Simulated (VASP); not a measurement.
# Geometry relaxation of ZrTiO3 (part 1 of 7)

System: ZrTiO3 (5 atoms in the cell).
Method: Kohn-Sham DFT of a periodic cell, PBE, VASP PAW PBE potentials, recommended, no spin polarisation (VASP 6.6.1).

The structure was built on a prototype by a generator; it need not be a known phase. The run did not end well.

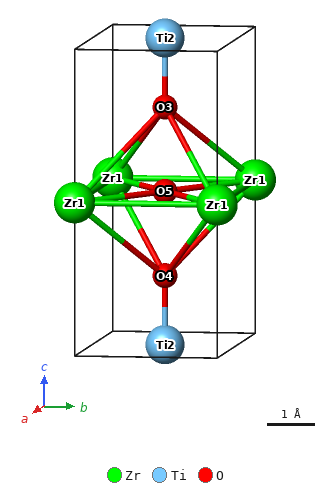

Figure 1. The starting structure (ball-and-stick view of the cell of the calculation, seen slightly off an axis; atoms are numbered from 1 in the order of the input). An atom can appear more than once, as a periodic image.

INCAR
```
SYSTEM = ZrTiO3
ALGO = Fast
EDIFF = 1E-4
EDIFFG = -0.08
ENCUT = 520
GGA = PE
IBRION = 2
ISIF = 3
ISMEAR = 0
LASPH = .TRUE.
LCHARG = .FALSE.
LREAL = .FALSE.
LWAVE = .FALSE.
NELM = 60
NSW = 24
PREC = Normal
SIGMA = 0.15
```

KPOINTS
```
k-points
0
G
  5 5 2
  0 0 0
```

POSCAR
```
ZrTiO3
1.0
    1.9415638300     -2.3503541300      0.0000000000
    1.9415638300      2.3503541300      0.0000000000
    0.0000000000      0.0000000000      6.6495879900
Zr Ti O
1 1 3
Direct
    0.0000000000      0.0000000000      0.5000000000
    0.5000000000      0.5000000000      0.0000000000
    0.5000000000      0.5000000000      0.7747147600
    0.5000000000      0.5000000000      0.2252852400
    0.5000000000      0.5000000000      0.5000000000
```

Launched with:
```bash
cat potpaw_PBE.64/Zr_sv/POTCAR potpaw_PBE.64/Ti_sv/POTCAR potpaw_PBE.64/O/POTCAR > POTCAR
mpirun -np 1 vasp_std > vasp.out
```

OSZICAR
```
N       E                     dE             d eps       ncg     rms          rms(c)
DAV:   1     0.557848128058E+03    0.55785E+03   -0.23238E+04   900   0.187E+03
DAV:   2     0.242358819673E+02   -0.53361E+03   -0.52515E+03  1046   0.542E+02
DAV:   3    -0.388829009270E+02   -0.63119E+02   -0.61945E+02  1440   0.175E+02
DAV:   4    -0.427911682884E+02   -0.39083E+01   -0.38896E+01  1256   0.392E+01
DAV:   5    -0.429302426992E+02   -0.13907E+00   -0.13896E+00  1375   0.635E+00    0.474E+01
RMM:   6    -0.339502909912E+02    0.89800E+01   -0.74673E+01  1052   0.500E+01    0.178E+01
RMM:   7    -0.329521799989E+02    0.99811E+00   -0.17047E+01  1037   0.327E+01    0.194E+01
RMM:   8    -0.315723234542E+02    0.13799E+01   -0.22248E+00  1114   0.114E+01    0.117E+01
RMM:   9    -0.315410086838E+02    0.31315E-01   -0.13827E+00  1208   0.784E+00    0.211E+00
RMM:  10    -0.315480703349E+02   -0.70617E-02   -0.46404E-01  1336   0.352E+00    0.900E-01
RMM:  11    -0.315682378832E+02   -0.20168E-01   -0.19906E-01  1363   0.193E+00    0.463E-01
RMM:  12    -0.315747360294E+02   -0.64981E-02   -0.74196E-02  1311   0.136E+00    0.241E-01
RMM:  13    -0.315785632027E+02   -0.38272E-02   -0.43669E-02  1320   0.828E-01    0.143E-01
RMM:  14    -0.315810560651E+02   -0.24929E-02   -0.26953E-02  1188   0.603E-01    0.148E-01
RMM:  15    -0.315830935052E+02   -0.20374E-02   -0.21289E-02  1092   0.488E-01    0.205E-01
RMM:  16    -0.315843695255E+02   -0.12760E-02   -0.13975E-02   988   0.419E-01    0.272E-01
RMM:  17    -0.315856972488E+02   -0.13277E-02   -0.13900E-02  1066   0.443E-01    0.497E-01
RMM:  18    -0.315870584598E+02   -0.13612E-02   -0.10671E-02  1130   0.480E-01    0.847E-01
RMM:  19    -0.315879108585E+02   -0.85240E-03   -0.10018E-02   877   0.340E-01    0.845E-01
RMM:  20    -0.315886488936E+02   -0.73804E-03   -0.74487E-03   838   0.336E-01    0.954E-01
RMM:  21    -0.315892828902E+02   -0.63400E-03   -0.76588E-03   774   0.285E-01    0.955E-01
RMM:  22    -0.315895773734E+02   -0.29448E-03   -0.58373E-03   771   0.273E-01    0.887E-01
RMM:  23    -0.315894355015E+02    0.14187E-03   -0.54651E-03   959   0.351E-01    0.667E-01
RMM:  24    -0.315895618179E+02   -0.12632E-03   -0.50382E-03   755   0.289E-01    0.580E-01
RMM:  25    -0.315894867659E+02    0.75052E-04   -0.44115E-03   930   0.330E-01    0.414E-01
RMM:  26    -0.315894733182E+02    0.13448E-04   -0.46238E-03   946   0.323E-01    0.291E-01
RMM:  27    -0.315894960609E+02   -0.22743E-04   -0.37717E-03   931   0.310E-01    0.185E-01
RMM:  28    -0.315896957374E+02   -0.19968E-03   -0.37426E-03   764   0.269E-01    0.142E-01
RMM:  29    -0.315898721239E+02   -0.17639E-03   -0.27866E-03   771   0.251E-01    0.126E-01
RMM:  30    -0.315900761479E+02   -0.20402E-03   -0.30048E-03   669   0.216E-01    0.106E-01
RMM:  31    -0.315901483537E+02   -0.72206E-04   -0.20424E-03   645   0.188E-01    0.817E-02
RMM:  32    -0.315903097593E+02   -0.16141E-03   -0.26781E-03   555   0.170E-01    0.812E-02
RMM:  33    -0.315903878719E+02   -0.78113E-04   -0.17677E-03   546   0.165E-01    0.702E-02
RMM:  34    -0.315905368042E+02   -0.14893E-03   -0.24941E-03   484   0.160E-01    0.715E-02
RMM:  35    -0.315905968943E+02   -0.60090E-04   -0.15797E-03   496   0.157E-01    0.689E-02
RMM:  36    -0.315907209338E+02   -0.12404E-03   -0.23231E-03   605   0.160E-01    0.572E-02
RMM:  37    -0.315907677540E+02   -0.46820E-04   -0.14842E-03   546   0.155E-01    0.432E-02
RMM:  38    -0.315908858124E+02   -0.11806E-03   -0.21656E-03   533   0.152E-01    0.364E-02
RMM:  39    -0.315909278914E+02   -0.42079E-04   -0.13731E-03   490   0.147E-01    0.304E-02
RMM:  40    -0.315910308053E+02   -0.10291E-03   -0.19756E-03   418   0.141E-01    0.286E-02
RMM:  41    -0.315910674884E+02   -0.36683E-04   -0.13047E-03   418   0.139E-01    0.221E-02
RMM:  42    -0.315911538975E+02   -0.86409E-04   -0.17951E-03   417   0.136E-01    0.168E-02
RMM:  43    -0.315911866951E+02   -0.32798E-04   -0.12495E-03   435   0.133E-01    0.812E-03
RMM:  44    -0.315912598875E+02   -0.73192E-04   -0.16473E-03   450   0.130E-01    0.823E-03
RMM:  45    -0.315912906918E+02   -0.30804E-04   -0.12147E-03   411   0.126E-01    0.462E-03
RMM:  46    -0.315913498023E+02   -0.59110E-04   -0.14990E-03   360   0.123E-01    0.768E-03
RMM:  47    -0.315913825470E+02   -0.32745E-04   -0.12247E-03   366   0.120E-01    0.708E-03
RMM:  48    -0.315914288414E+02   -0.46294E-04   -0.13527E-03   338   0.115E-01    0.985E-03
RMM:  49    -0.315914621845E+02   -0.33343E-04   -0.12209E-03   349   0.113E-01    0.972E-03
RMM:  50    -0.315914970230E+02   -0.34838E-04   -0.12344E-03   331   0.110E-01    0.122E-02
RMM:  51    -0.315915203387E+02   -0.23316E-04   -0.11194E-03   336   0.110E-01    0.127E-02
RMM:  52    -0.315915446160E+02   -0.24277E-04   -0.11292E-03   325   0.106E-01    0.146E-02
RMM:  53    -0.315915479948E+02   -0.33789E-05   -0.92272E-04   339   0.105E-01
   1 F= -.31591548E+02 E0= -.31569046E+02  d E =-.315915E+02
       N       E                     dE             d eps       ncg     rms          rms(c)
DAV:   1    -0.386127344378E+03   -0.35454E+03   -0.91698E+03  1389   0.846E+02    0.253E+02
RMM:   2     0.165153603528E+03    0.55128E+03   -0.10495E+03  1251   0.293E+02    0.766E+01
RMM:   3     0.306180320033E+03    0.14103E+03   -0.17958E+02  1362   0.166E+02    0.870E+01
RMM:   4     0.300745478557E+03   -0.54348E+01   -0.15537E+02  1504   0.115E+02    0.652E+01
RMM:   5     0.339785380255E+03    0.39040E+02   -0.12146E+02  1475   0.890E+01    0.292E+01
RMM:   6     0.351793725508E+03    0.12008E+02   -0.10695E+01  1586   0.682E+01    0.111E+01
RMM:   7     0.355069776049E+03    0.32761E+01    0.87344E-01  1602   0.552E+01    0.623E+00
RMM:   8     0.356843035966E+03    0.17733E+01    0.14797E+01  1623   0.491E+01    0.255E+00
RMM:   9     0.357473118443E+03    0.63008E+00    0.41501E+00  1645   0.424E+01    0.313E+00
RMM:  10     0.356825095398E+03   -0.64802E+00   -0.82819E+00  1669   0.383E+01    0.314E+00
RMM:  11     0.356403090148E+03   -0.42201E+00   -0.55383E+00  1663   0.356E+01    0.349E+00
RMM:  12     0.355880749573E+03   -0.52234E+00   -0.56579E+00  1613   0.339E+01    0.367E+00
RMM:  13     0.355701597226E+03   -0.17915E+00   -0.33198E+00  1568   0.325E+01    0.474E+00
RMM:  14     0.355713477880E+03    0.11881E-01   -0.37953E+00  1634   0.306E+01    0.438E+00
RMM:  15     0.355686270146E+03   -0.27208E-01   -0.25721E+00  1610   0.292E+01    0.437E+00
RMM:  16     0.355300227356E+03   -0.38604E+00   -0.46867E+00  1598   0.281E+01    0.464E+00
RMM:  17     0.355110827620E+03   -0.18940E+00   -0.36136E+00  1575   0.271E+01    0.485E+00
RMM:  18     0.355006652380E+03   -0.10418E+00   -0.38963E+00  1600   0.262E+01    0.496E+00
RMM:  19     0.354873115071E+03   -0.13354E+00   -0.37185E+00  1627   0.253E+01    0.496E+00
RMM:  20     0.354473837602E+03   -0.39928E+00   -0.52488E+00  1607   0.245E+01    0.513E+00
RMM:  21     0.354057860651E+03   -0.41598E+00   -0.55795E+00  1574   0.239E+01    0.521E+00
RMM:  22     0.353725492171E+03   -0.33237E+00   -0.47285E+00  1579   0.233E+01    0.532E+00
RMM:  23     0.353277680041E+03   -0.44781E+00   -0.49117E+00  1559   0.229E+01    0.548E+00
RMM:  24     0.353297175603E+03    0.19496E-01   -0.36552E+00  1569   0.224E+01    0.546E+00
RMM:  25     0.353243803299E+03   -0.53372E-01   -0.32207E+00  1602   0.218E+01    0.539E+00
RMM:  26     0.352955996407E+03   -0.28781E+00   -0.35224E+00  1614   0.213E+01    0.553E+00
RMM:  27     0.352870712849E+03   -0.85284E-01   -0.26202E+00  1597   0.209E+01    0.551E+00
RMM:  28     0.352695768268E+03   -0.17494E+00   -0.29987E+00  1570   0.205E+01    0.561E+00
RMM:  29     0.352677036034E+03   -0.18732E-01   -0.20414E+00  1598   0.201E+01    0.562E+00
RMM:  30     0.352510189178E+03   -0.16685E+00   -0.27700E+00  1589   0.198E+01    0.570E+00
RMM:  31     0.352476077393E+03   -0.34112E-01   -0.17637E+00  1592   0.195E+01    0.577E+00
RMM:  32     0.352280894971E+03   -0.19518E+00   -0.24276E+00  1574   0.193E+01    0.594E+00
RMM:  33     0.352136109949E+03   -0.14479E+00   -0.22590E+00  1547   0.189E+01    0.603E+00
RMM:  34     0.351981702126E+03   -0.15441E+00   -0.20337E+00  1521   0.187E+01    0.613E+00
RMM:  35     0.351353850372E+03   -0.62785E+00   -0.37181E+00  1549   0.188E+01    0.651E+00
RMM:  36     0.351071913161E+03   -0.28194E+00   -0.26897E+00  1584   0.184E+01    0.670E+00
RMM:  37     0.350864482300E+03   -0.20743E+00   -0.23439E+00  1566   0.182E+01    0.683E+00
RMM:  38     0.350825642525E+03   -0.38840E-01   -0.18429E+00  1517   0.179E+01    0.689E+00
RMM:  39     0.350698284303E+03   -0.12736E+00   -0.19496E+00  1497   0.177E+01    0.701E+00
RMM:  40     0.350558354374E+03   -0.13993E+00   -0.21187E+00  1483   0.175E+01    0.711E+00
RMM:  41     0.350651404768E+03    0.93050E-01   -0.11104E+00  1521   0.173E+01    0.708E+00
RMM:  42     0.350390046594E+03   -0.26136E+00   -0.22876E+00  1485   0.172E+01    0.725E+00
RMM:  43     0.350248311569E+03   -0.14174E+00   -0.17739E+00  1463   0.170E+01    0.735E+00
RMM:  44     0.350589329723E+03    0.34102E+00   -0.71773E-01  1634   0.169E+01    0.712E+00
RMM:  45     0.350806081800E+03    0.21675E+00   -0.12018E+00  1602   0.166E+01    0.702E+00
RMM:  46     0.350774010718E+03   -0.32071E-01   -0.11711E+00  1528   0.164E+01    0.706E+00
RMM:  47     0.351172640008E+03    0.39863E+00   -0.99110E-01  1622   0.164E+01    0.680E+00
RMM:  48     0.351133100402E+03   -0.39540E-01   -0.10616E+00  1572   0.161E+01    0.683E+00
RMM:  49     0.351021364656E+03   -0.11174E+00   -0.16394E+00  1551   0.159E+01    0.688E+00
RMM:  50     0.351534158639E+03    0.51279E+00   -0.11338E+00  1638   0.161E+01    0.660E+00
RMM:  51     0.351725536102E+03    0.19138E+00   -0.19163E+00  1630   0.158E+01    0.643E+00
RMM:  52     0.350919396689E+03   -0.80614E+00   -0.64181E+00  1667   0.197E+01    0.986E+00
RMM:  53     0.351173682812E+03    0.25429E+00   -0.15473E+00  1657   0.163E+01    0.969E+00
RMM:  54     0.350135178118E+03   -0.10385E+01   -0.32757E+00  1670   0.168E+01    0.890E+00
RMM:  55     0.349458086132E+03   -0.67709E+00   -0.29530E+00  1662   0.164E+01    0.869E+00
RMM:  56     0.349244966117E+03   -0.21312E+00   -0.16174E+00  1639   0.157E+01    0.896E+00
RMM:  57     0.349704597992E+03    0.45963E+00   -0.89106E-01  1650   0.157E+01    0.882E+00
RMM:  58     0.350534534587E+03    0.82994E+00   -0.50615E-01  1661   0.155E+01    0.857E+00
RMM:  59     0.351835936960E+03    0.13014E+01   -0.32593E+00  1659   0.160E+01    0.781E+00
RMM:  60     0.352325307151E+03    0.48937E+00   -0.26254E+00  1663   0.156E+01
   2 F= 0.35232531E+03 E0= 0.35234394E+03  d E =0.383917E+03
       N       E                     dE             d eps       ncg     rms          rms(c)
DAV:   1    -0.371127627840E+03   -0.72296E+03   -0.72152E+03  1775   0.135E+02    0.780E+01
RMM:   2     0.355758414693E+02    0.40670E+03   -0.56955E+02  1135   0.214E+02    0.454E+01
RMM:   3     0.204907343415E+03    0.16933E+03   -0.67136E+02  1359   0.263E+02    0.455E+01
RMM:   4     0.209317349060E+03    0.44100E+01   -0.22634E+02  1456   0.145E+02    0.479E+01
RMM:   5     0.195761733407E+03   -0.13556E+02   -0.16125E+02  1571   0.105E+02    0.558E+01
RMM:   6     0.185982411967E+03   -0.97793E+01   -0.99842E+01  1588   0.844E+01    0.652E+01
RMM:   7     0.203049844229E+03    0.17067E+02   -0.63797E+01  1557   0.773E+01    0.697E+01
RMM:   8     0.172517452841E+03   -0.30532E+02   -0.13204E+02  1520   0.113E+02    0.105E+02
RMM:   9     0.102556686256E+03   -0.69961E+02   -0.11930E+02  1544   0.117E+02    0.152E+02
RMM:  10     0.820653828788E+02   -0.20491E+02   -0.78383E+01  1591   0.103E+02    0.172E+02
RMM:  11     0.690128613387E+02   -0.13053E+02   -0.55470E+01  1605   0.953E+01    0.189E+02
RMM:  12     0.545186199472E+02   -0.14494E+02   -0.50294E+01  1591   0.909E+01    0.201E+02
RMM:  13     0.660601879858E+02    0.11542E+02   -0.25223E+01  1578   0.831E+01    0.203E+02
RMM:  14     0.176193772728E+03    0.11013E+03   -0.78426E+01  1501   0.899E+01    0.172E+02
RMM:  15     0.218935382060E+03    0.42742E+02   -0.19229E+02  1511   0.921E+01    0.132E+02
RMM:  16     0.220758924507E+03    0.18235E+01   -0.21756E+02  1518   0.867E+01    0.720E+01
RMM:  17     0.150683009568E+03   -0.70076E+02   -0.40553E+02  1497   0.113E+02    0.448E+01
RMM:  18     0.111509847970E+03   -0.39173E+02   -0.11964E+02  1569   0.625E+01    0.628E+01
RMM:  19     0.101673171178E+03   -0.98367E+01   -0.32657E+01  1536   0.465E+01    0.674E+01
RMM:  20     0.111899069280E+03    0.10226E+02    0.83987E+00  1595   0.400E+01    0.599E+01
RMM:  21     0.105571039943E+03   -0.63280E+01   -0.94798E+00  1594   0.365E+01    0.628E+01
RMM:  22     0.458964974607E+02   -0.59675E+02   -0.92451E+01  1497   0.509E+01    0.126E+02
RMM:  23     0.295997333240E+02   -0.16297E+02   -0.38187E+01  1531   0.357E+01    0.142E+02
RMM:  24     0.489832257253E+02    0.19383E+02   -0.16529E+01  1552   0.299E+01    0.144E+02
RMM:  25     0.107195303421E+03    0.58212E+02   -0.36650E+01  1513   0.399E+01    0.121E+02
RMM:  26     0.212644489503E+03    0.10545E+03   -0.54238E+01  1598   0.981E+01    0.314E+01
RMM:  27     0.216071960809E+03    0.34275E+01   -0.61085E+01  1577   0.720E+01    0.182E+01
RMM:  28     0.213656098983E+03   -0.24159E+01    0.16440E+00  1570   0.487E+01    0.291E+01
RMM:  29     0.208444252879E+03   -0.52118E+01   -0.96710E+00  1538   0.418E+01    0.415E+01
RMM:  30     0.211652651707E+03    0.32084E+01   -0.33926E+00  1562   0.389E+01    0.357E+01
RMM:  31     0.214645947958E+03    0.29933E+01   -0.87917E+00  1563   0.417E+01    0.235E+01
RMM:  32     0.216186977970E+03    0.15410E+01    0.96697E+00  1603   0.381E+01    0.209E+01
RMM:  33     0.215496349908E+03   -0.69063E+00    0.94122E-01  1547   0.353E+01    0.230E+01
RMM:  34     0.214976924964E+03   -0.51942E+00   -0.12393E+00  1550   0.340E+01    0.227E+01
RMM:  35     0.216233578242E+03    0.12567E+01   -0.70022E-02  1531   0.337E+01    0.174E+01
RMM:  36     0.216836214072E+03    0.60264E+00   -0.34925E+00  1542   0.340E+01    0.945E+00
RMM:  37     0.216945811582E+03    0.10960E+00   -0.13996E+00  1578   0.326E+01    0.875E+00
RMM:  38     0.216621244327E+03   -0.32457E+00   -0.37041E+00  1572   0.313E+01    0.123E+01
RMM:  39     0.216876264767E+03    0.25502E+00    0.34087E-01  1567   0.301E+01    0.119E+01
RMM:  40     0.217499620134E+03    0.62336E+00    0.23354E+00  1578   0.298E+01    0.105E+01
RMM:  41     0.218365814576E+03    0.86619E+00    0.26263E+00  1559   0.303E+01    0.626E+00
RMM:  42     0.220179536888E+03    0.18137E+01    0.13196E+01  1581   0.299E+01    0.705E+00
RMM:  43     0.222641935750E+03    0.24624E+01    0.16131E+01  1556   0.306E+01    0.715E+00
RMM:  44     0.223317752930E+03    0.67582E+00   -0.24643E+00  1549   0.309E+01    0.869E+00
RMM:  45     0.222893023260E+03   -0.42473E+00   -0.51681E+00  1573   0.289E+01    0.955E+00
RMM:  46     0.223074569213E+03    0.18155E+00   -0.10495E+00  1573   0.276E+01    0.111E+01
RMM:  47     0.223130933197E+03    0.56364E-01   -0.27927E+00  1566   0.270E+01    0.128E+01
RMM:  48     0.223318625586E+03    0.18769E+00   -0.26631E-01  1587   0.259E+01    0.137E+01
RMM:  49     0.223347292051E+03    0.28666E-01   -0.14142E+00  1591   0.252E+01    0.149E+01
RMM:  50     0.223204293771E+03   -0.14300E+00   -0.23069E+00  1549   0.250E+01    0.179E+01
RMM:  51     0.223202074535E+03   -0.22192E-02   -0.12760E+00  1584   0.248E+01    0.199E+01
RMM:  52     0.223328026577E+03    0.12595E+00   -0.71740E-01  1552   0.246E+01    0.219E+01
RMM:  53     0.223151719322E+03   -0.17631E+00   -0.22241E+00  1543   0.246E+01    0.238E+01
RMM:  54     0.223364053054E+03    0.21233E+00    0.32008E-01  1540   0.243E+01    0.245E+01
RMM:  55     0.223299101382E+03   -0.64952E-01   -0.20904E+00  1530   0.242E+01    0.262E+01
RMM:  56     0.223489884087E+03    0.19078E+00    0.31093E-02  1518   0.241E+01    0.270E+01
RMM:  57     0.224082665257E+03    0.59278E+00    0.63429E-01  1563   0.239E+01    0.212E+01
RMM:  58     0.224256761853E+03    0.17410E+00   -0.36277E-01  1540   0.235E+01    0.207E+01
RMM:  59     0.224325156818E+03    0.68395E-01   -0.73384E-01  1566   0.236E+01    0.191E+01
RMM:  60     0.224581384063E+03    0.25623E+00   -0.24140E-02  1577   0.233E+01
   3 F= 0.22458138E+03 E0= 0.22458576E+03  d E =0.256173E+03
       N       E                     dE             d eps       ncg     rms          rms(c)
DAV:   1    -0.344156591758E+03   -0.56848E+03   -0.64352E+03  1606   0.330E+02    0.106E+02
RMM:   2     0.955078634252E+02    0.43966E+03   -0.70544E+02  1185   0.187E+02    0.138E+02
RMM:   3     0.184624185616E+03    0.89116E+02   -0.12930E+02  1341   0.117E+02    0.110E+02
RMM:   4     0.227235191720E+03    0.42611E+02   -0.85450E+01  1411   0.862E+01    0.699E+01
RMM:   5     0.316525275390E+03    0.89290E+02   -0.16109E+02  1491   0.117E+02    0.290E+01
RMM:   6     0.329535873943E+03    0.13011E+02   -0.13436E+00  1588   0.681E+01    0.278E+01
RMM:   7     0.331589549850E+03    0.20537E+01    0.18341E+01  1539   0.562E+01    0.182E+01
RMM:   8     0.336154134577E+03    0.45646E+01   -0.40803E+00  1451   0.624E+01    0.240E+01
RMM:   9     0.351454060462E+03    0.15300E+02    0.42106E+01  1561   0.556E+01    0.579E+00
RMM:  10     0.352585469623E+03    0.11314E+01    0.20414E+00  1639   0.495E+01    0.609E+00
RMM:  11     0.352920136724E+03    0.33467E+00    0.29517E+00  1673   0.463E+01    0.405E+00
RMM:  12     0.352321029259E+03   -0.59911E+00   -0.74005E+00  1626   0.433E+01    0.225E+00
RMM:  13     0.352377378178E+03    0.56349E-01   -0.10706E+00  1646   0.402E+01    0.226E+00
RMM:  14     0.352196290989E+03   -0.18109E+00   -0.37468E+00  1620   0.383E+01    0.246E+00
RMM:  15     0.351592588326E+03   -0.60370E+00   -0.60899E+00  1623   0.372E+01    0.346E+00
RMM:  16     0.351418738565E+03   -0.17385E+00   -0.44658E+00  1655   0.359E+01    0.372E+00
RMM:  17     0.351434521941E+03    0.15783E-01   -0.27666E+00  1637   0.346E+01    0.430E+00
RMM:  18     0.351124531351E+03   -0.30999E+00   -0.51325E+00  1646   0.336E+01    0.434E+00
RMM:  19     0.350624093908E+03   -0.50044E+00   -0.53499E+00  1595   0.327E+01    0.518E+00
RMM:  20     0.350078893304E+03   -0.54520E+00   -0.54180E+00  1605   0.321E+01    0.543E+00
RMM:  21     0.350175518326E+03    0.96625E-01   -0.25310E+00  1615   0.310E+01    0.582E+00
RMM:  22     0.349743851763E+03   -0.43167E+00   -0.43568E+00  1599   0.304E+01    0.612E+00
RMM:  23     0.349295660226E+03   -0.44819E+00   -0.44392E+00  1608   0.298E+01    0.651E+00
RMM:  24     0.349269213570E+03   -0.26447E-01   -0.25724E+00  1586   0.293E+01    0.642E+00
RMM:  25     0.349044706870E+03   -0.22451E+00   -0.33920E+00  1575   0.286E+01    0.668E+00
RMM:  26     0.348843730035E+03   -0.20098E+00   -0.28403E+00  1529   0.282E+01    0.679E+00
RMM:  27     0.350094020648E+03    0.12503E+01    0.13937E+00  1541   0.278E+01    0.604E+00
```

The PBE cell relaxation behind this (5 atoms in its input) lasted 17 min of wall time on one MPI rank of Intel Xeon 6975P-C (Granite Rapids). The host was shared with other jobs.
